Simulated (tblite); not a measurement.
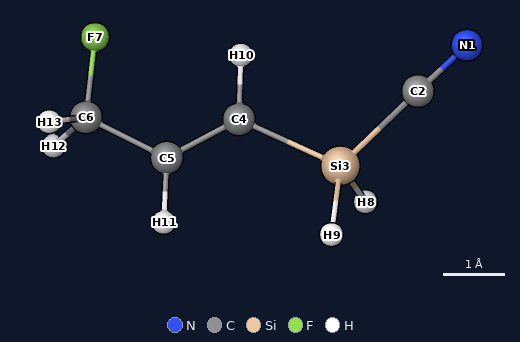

Fig. 1: The input geometry (ball-and-stick view, seen on its broad side; atoms are numbered from 1 in the order of the input).

**Run report: C$_{4}$H$_{6}$FNSi, geometry relaxation**

- system: C$_{4}$H$_{6}$FNSi
- method: GFN2-xTB geometry optimisation, gas phase (tblite 0.8.0)

It belongs to a series of runs on one base structure; here: constitutional isomer.

The input
```
{"job": {"kind": "relax", "xc": "GFN2-xTB", "basis": "xTB"}, "charge": 0, "multiplicity": 1}
N      3.872300     1.424800     0.966500
C      3.073300     0.759800     0.427200
Si     1.815400    -0.333100    -0.418400
C      0.074000     0.261200    -0.185800
C     -1.036900    -0.505700    -0.182100
C     -2.428800     0.024300     0.010200
F     -2.423200     1.375600     0.196100
H      2.069600    -0.384400    -1.881300
H      1.893700    -1.736000     0.069800
H     -0.005900     1.323900    -0.007600
H     -0.975700    -1.580000    -0.355000
H     -3.046500    -0.195000    -0.860600
H     -2.885700    -0.434900     0.903000
```

The first line tells a small driver script what to run in tblite; the rest is the geometry in Å.

Machine: 1 CPU thread, shared host.

Launch command:
```bash
OMP_NUM_THREADS=1 python <driver script> task.json out
```

Output
```
step      E/eV     max force
  0    -568.96758    3.035
  1    -568.77697    9.897
  2    -569.04654    0.952
  3    -569.05862    0.850
  4    -569.07275    0.442
  5    -569.09678    0.684
  6    -569.10731    0.434
  7    -569.11481    0.214
  8    -569.11809    0.181
  9    -569.12069    0.165
 10    -569.12182    0.085
 11    -569.12248    0.057
 12    -569.12299    0.090
 13    -569.12346    0.081
 14    -569.12380    0.053
 15    -569.12401    0.045
 16    -569.12423    0.055
 17    -569.12450    0.072
 18    -569.12476    0.060
 19    -569.12491    0.027
 20    -569.12500    0.027
 21    -569.12509    0.033
 22    -569.12520    0.045
 23    -569.12533    0.036
 24    -569.12544    0.031
 25    -569.12553    0.026
 26    -569.12563    0.039
 27    -569.12573    0.041
 28    -569.12583    0.033
 29    -569.12592    0.032
 30    -569.12606    0.040
 31    -569.12627    0.064
 32    -569.12656    0.071
 33    -569.12682    0.043
 34    -569.12700    0.035
 35    -569.12713    0.032
 36    -569.12726    0.047
 37    -569.12738    0.036
 38    -569.12744    0.019
 39    -569.12749    0.017
 40    -569.12754    0.030
 41    -569.12762    0.038
 42    -569.12770    0.028
 43    -569.12775    0.020
 44    -569.12780    0.014
 45    -569.12785    0.022
 46    -569.12789    0.020
 47    -569.12794    0.016
 48    -569.12797    0.017
 49    -569.12801    0.023
 50    -569.12807    0.029
 51    -569.12812    0.022
 52    -569.12817    0.017
 53    -569.12821    0.019
 54    -569.12826    0.025
 55    -569.12832    0.026
 56    -569.12837    0.019
 57    -569.12840    0.015
 58    -569.12844    0.017
 59    -569.12849    0.023
 60    -569.12856    0.025
 61    -569.12865    0.025
 62    -569.12874    0.025
 63    -569.12884    0.029
 64    -569.12896    0.037
 65    -569.12913    0.043
 66    -569.12936    0.044
 67    -569.12963    0.046
 68    -569.12990    0.042
 69    -569.13017    0.052
 70    -569.13052    0.066
 71    -569.13100    0.095
 72    -569.13143    0.104
 73    -569.13036    0.242
 74    -569.13209    0.071
 75    -569.13234    0.042
 76    -569.13295    0.080
 77    -569.13327    0.055
 78    -569.13376    0.103
 79    -569.13442    0.064
 80    -569.13464    0.042
 81    -569.13480    0.041
 82    -569.13494    0.038
 83    -569.13507    0.046
 84    -569.13519    0.040
 85    -569.13535    0.043
 86    -569.13541    0.031
 87    -569.13550    0.024
 88    -569.13559    0.027
 89    -569.13571    0.032
 90    -569.13582    0.036
 91    -569.13594    0.027
 92    -569.13608    0.034
 93    -569.13624    0.057
 94    -569.13643    0.091
 95    -569.13656    0.048
 96    -569.13666    0.123
 97    -569.13682    0.036
 98    -569.13687    0.010
 99    -569.13690    0.016
100    -569.13691    0.021
101    -569.13695    0.023
102    -569.13700    0.030
103    -569.13707    0.028
104    -569.13715    0.046
105    -569.13720    0.019
106    -569.13724    0.022
107    -569.13728    0.016
108    -569.13732    0.015
109    -569.13734    0.011
110    -569.13736    0.011
111    -569.13738    0.011
112    -569.13740    0.009
```

Trajectory as extended XYZ (Å, eV, eV/Å), 8 of the 113 frames kept, from step=0 to step=112
```
13
Properties=species:S:1:pos:R:3:forces:R:3 step=0 energy=-568.96758
N     3.8723    1.4248    0.9665   -2.0710  -1.7090  -1.4150
C     3.0733    0.7598    0.4272    1.9010   1.6020   1.3630
Si    1.8154   -0.3331   -0.4184    0.1770  -1.0490  -0.6180
C     0.0740    0.2612   -0.1858   -1.1770  -0.4420   0.3410
C    -1.0369   -0.5057   -0.1821    1.0840   0.6670  -0.1250
C    -2.4288    0.0243    0.0102    0.4300  -0.3260   0.2510
F    -2.4232    1.3756    0.1961   -0.1340   0.1270   0.0140
H     2.0696   -0.3844   -1.8813    0.1780   0.1980   0.2930
H     1.8937   -1.7360    0.0698    0.1880   0.3840   0.0780
H    -0.0059    1.3239   -0.0076   -0.3980   0.0990  -0.0030
H    -0.9757   -1.5800   -0.3550   -0.0520   0.3070   0.0940
H    -3.0465   -0.1950   -0.8606   -0.1470   0.0260  -0.1730
H    -2.8857   -0.4349    0.9030    0.0210   0.1150  -0.1000
13
Properties=species:S:1:pos:R:3:forces:R:3 step=16 energy=-569.12423
N     3.7960    1.3784    0.9228   -0.0170   0.0050   0.0090
C     3.0200    0.7116    0.4080    0.0250   0.0400   0.0290
Si    1.7967   -0.3967   -0.4624    0.0100  -0.0380  -0.0300
C     0.0728    0.2806   -0.1615   -0.0250  -0.0260   0.0200
C    -1.0169   -0.4757   -0.1776    0.0080   0.0120   0.0170
C    -2.4124    0.0243    0.0153   -0.0050   0.0160  -0.0010
F    -2.4549    1.3815    0.1974   -0.0130   0.0190   0.0100
H     2.1490   -0.3416   -1.8839    0.0160  -0.0110  -0.0210
H     1.9662   -1.7326    0.1138    0.0020  -0.0160  -0.0110
H    -0.0530    1.3422    0.0105    0.0080   0.0230  -0.0130
H    -0.9657   -1.5445   -0.3359   -0.0040  -0.0100  -0.0070
H    -3.0287   -0.1959   -0.8663   -0.0060  -0.0140   0.0140
H    -2.8735   -0.4311    0.9018    0.0020   0.0000  -0.0150
13
Properties=species:S:1:pos:R:3:forces:R:3 step=32 energy=-569.12656
N     3.7329    1.4066    0.9560   -0.0130  -0.0190  -0.0030
C     2.9962    0.7127    0.4195   -0.0260  -0.0060  -0.0120
Si    1.8049   -0.4149   -0.4803    0.0030   0.0600   0.0380
C     0.0815    0.2725   -0.1755    0.0320   0.0120   0.0040
C    -1.0150   -0.4731   -0.1743   -0.0140  -0.0300   0.0020
C    -2.4074    0.0341    0.0236    0.0080   0.0030   0.0170
F    -2.4493    1.3911    0.2037    0.0010   0.0220  -0.0190
H     2.1744   -0.3539   -1.8964    0.0080   0.0110  -0.0300
H     1.9798   -1.7570    0.0773   -0.0060  -0.0150   0.0140
H    -0.0331    1.3391   -0.0133    0.0110  -0.0390  -0.0240
H    -0.9771   -1.5448   -0.3209    0.0160   0.0030  -0.0100
H    -3.0300   -0.1941   -0.8515   -0.0040   0.0160   0.0020
H    -2.8621   -0.4177    0.9139   -0.0160  -0.0170   0.0200
13
Properties=species:S:1:pos:R:3:forces:R:3 step=48 energy=-569.12797
N     3.6737    1.4163    0.9973    0.0090  -0.0040   0.0010
C     2.9670    0.7146    0.4316   -0.0070  -0.0040   0.0040
Si    1.8116   -0.4216   -0.4998   -0.0030   0.0090   0.0070
C     0.0851    0.2556   -0.2024    0.0010   0.0080  -0.0040
C    -1.0145   -0.4849   -0.1742    0.0030  -0.0060   0.0150
C    -2.3982    0.0413    0.0378    0.0020  -0.0070  -0.0060
F    -2.4184    1.4015    0.2019   -0.0100  -0.0070  -0.0020
H     2.1999   -0.3404   -1.9111    0.0030  -0.0010   0.0000
H     1.9836   -1.7652    0.0571    0.0060  -0.0040  -0.0070
H    -0.0258    1.3241   -0.0581   -0.0010   0.0030  -0.0070
H    -0.9843   -1.5584   -0.3069    0.0040  -0.0010   0.0010
H    -3.0334   -0.1856   -0.8284   -0.0150   0.0070  -0.0020
H    -2.8506   -0.3966    0.9372    0.0090   0.0080   0.0010
13
Properties=species:S:1:pos:R:3:forces:R:3 step=64 energy=-569.12896
N     3.6586    1.3873    1.0460    0.0130   0.0150   0.0130
C     2.9525    0.7028    0.4592    0.0010  -0.0140   0.0110
Si    1.8143   -0.4167   -0.5113   -0.0190  -0.0060  -0.0310
C     0.0811    0.2563   -0.2418   -0.0120  -0.0110   0.0190
C    -1.0148   -0.4874   -0.1685   -0.0100   0.0080  -0.0060
C    -2.3973    0.0425    0.0498   -0.0020  -0.0090  -0.0060
F    -2.4182    1.4067    0.1800   -0.0040  -0.0200  -0.0050
H     2.2318   -0.3028   -1.9115    0.0020  -0.0010  -0.0160
H     1.9909   -1.7727    0.0154   -0.0190   0.0170   0.0000
H    -0.0353    1.3296   -0.1408    0.0070  -0.0060   0.0070
H    -0.9843   -1.5649   -0.2655    0.0120   0.0100   0.0210
H    -3.0507   -0.2065   -0.7970    0.0130   0.0030  -0.0060
H    -2.8331   -0.3736    0.9679    0.0160   0.0150   0.0000
13
Properties=species:S:1:pos:R:3:forces:R:3 step=80 energy=-569.13464
N     3.5686    1.1975    1.2838   -0.0050   0.0030  -0.0090
C     2.8990    0.6058    0.5672   -0.0060  -0.0290   0.0160
Si    1.8141   -0.3710   -0.6033    0.0100   0.0000   0.0080
C     0.0710    0.2891   -0.3792    0.0220   0.0150   0.0170
C    -0.9822   -0.4668   -0.1017   -0.0180  -0.0150   0.0060
C    -2.3769    0.0342    0.0957   -0.0050   0.0120   0.0010
F    -2.4582    1.3991    0.0068   -0.0010   0.0130   0.0000
H     2.3430   -0.1085   -1.9446   -0.0190  -0.0100  -0.0030
H     1.9037   -1.7796   -0.2067    0.0230   0.0320  -0.0140
H    -0.0850    1.3577   -0.4709   -0.0040  -0.0010  -0.0100
H    -0.8992   -1.5393    0.0123    0.0030  -0.0170  -0.0150
H    -3.0542   -0.3718   -0.6674    0.0130  -0.0210   0.0010
H    -2.7482   -0.2459    1.0899   -0.0130   0.0180   0.0040
13
Properties=species:S:1:pos:R:3:forces:R:3 step=96 energy=-569.13666
N     3.5233    1.0853    1.3928   -0.0720  -0.0540  -0.0840
C     2.8714    0.5463    0.6191    0.0760   0.0610   0.0710
Si    1.8155   -0.3456   -0.6419    0.0170  -0.0140   0.0240
C     0.0660    0.2947   -0.4179    0.0020   0.0190  -0.0030
C    -0.9676   -0.4552   -0.0608    0.0010  -0.0030   0.0040
C    -2.3685    0.0365    0.1127   -0.0190   0.0130   0.0090
F    -2.4817    1.3824   -0.1225   -0.0050  -0.0200  -0.0030
H     2.3459   -0.0004   -1.9621    0.0150   0.0080  -0.0050
H     1.9309   -1.7722   -0.3284   -0.0140   0.0070  -0.0100
H    -0.1124    1.3497   -0.5972   -0.0050  -0.0330   0.0100
H    -0.8625   -1.5136    0.1379    0.0020  -0.0020  -0.0110
H    -3.0471   -0.4677   -0.5886    0.0020   0.0080   0.0100
H    -2.7177   -0.1397    1.1388    0.0000   0.0120  -0.0110
13
Properties=species:S:1:pos:R:3:forces:R:3 step=112 energy=-569.13740
N     3.5273    1.0894    1.3886    0.0010  -0.0010   0.0040
C     2.8758    0.5435    0.6208   -0.0020   0.0000   0.0000
Si    1.8177   -0.3464   -0.6393    0.0010   0.0050  -0.0030
C     0.0663    0.2885   -0.4092    0.0040   0.0060  -0.0020
C    -0.9704   -0.4609   -0.0599   -0.0030   0.0040   0.0020
C    -2.3701    0.0375    0.1121   -0.0010   0.0030   0.0020
F    -2.4826    1.3777   -0.1529   -0.0010  -0.0080  -0.0030
H     2.3540    0.0186   -1.9528   -0.0020  -0.0030  -0.0020
H     1.9280   -1.7769   -0.3473    0.0000  -0.0030   0.0040
H    -0.1126    1.3438   -0.5808    0.0020   0.0010   0.0000
H    -0.8699   -1.5209    0.1315   -0.0010  -0.0050  -0.0050
H    -3.0544   -0.4804   -0.5726    0.0000   0.0010   0.0020
H    -2.7135   -0.1130    1.1438    0.0020  -0.0010   0.0020
```

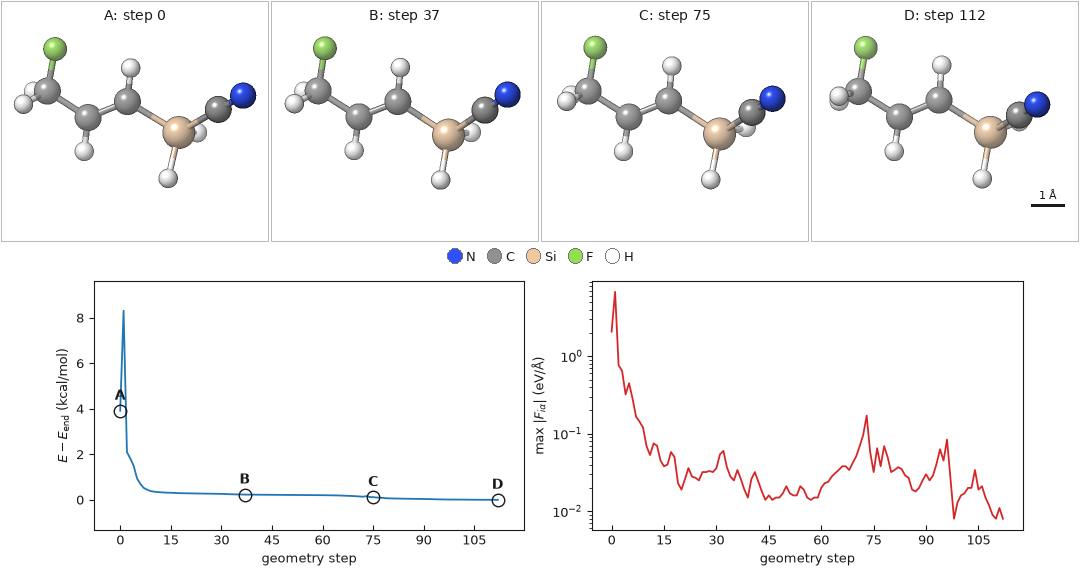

Fig. 2: Frames of the relaxation (ball-and-stick view, seen at a tilt) above the curves, on which the letters mark them (steps are counted from 0).

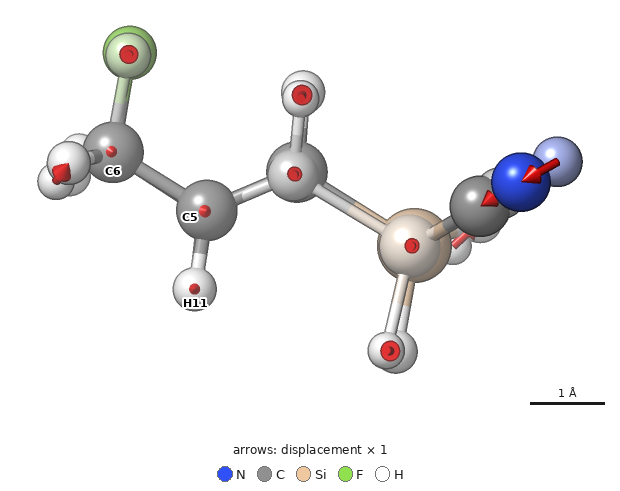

Fig. 3: Start (faint) and end (solid) with the displacements as red arrows, at true length (ball-and-stick view, seen at a tilt). The two geometries are laid on each other by the best rigid fit. The atom that moves furthest after the best rigid fit is N1 (0.63 Å). Largest moves by element: N 0.63 Å, H 0.58 Å, C 0.35 Å, F 0.35 Å, Si 0.23 Å. Distances before and after: N1–C2 1.171 → 1.145 Å, C4–C5 1.350 → 1.326 Å, Si3–C4 1.855 → 1.877 Å, Si3–H8 1.486 → 1.465 Å. Among the angles that change: H8–Si3–H9 106.4° → 113.2°, C2–Si3–C4 112.8° → 106.5°, C2–Si3–H9 111.6° → 106.7°. Over 112 geometry steps the energy falls by 3.92 kcal/mol. Largest force component: 2.1 eV/Å at the start, 0.008 eV/Å at the end. (Atoms are counted from 1 in the order of the input.)

Key numbers

```json
{"quantity": "outcome", "value": "converged"}
{"quantity": "total energy", "value": "−569.1374 eV"}
{"quantity": "wall time", "value": "0.99 s"}
{"quantity": "peak memory", "value": "0.18 GiB"}
```

Hardware used: one thread of Arm Neoverse N1. The machine was shared with other jobs.
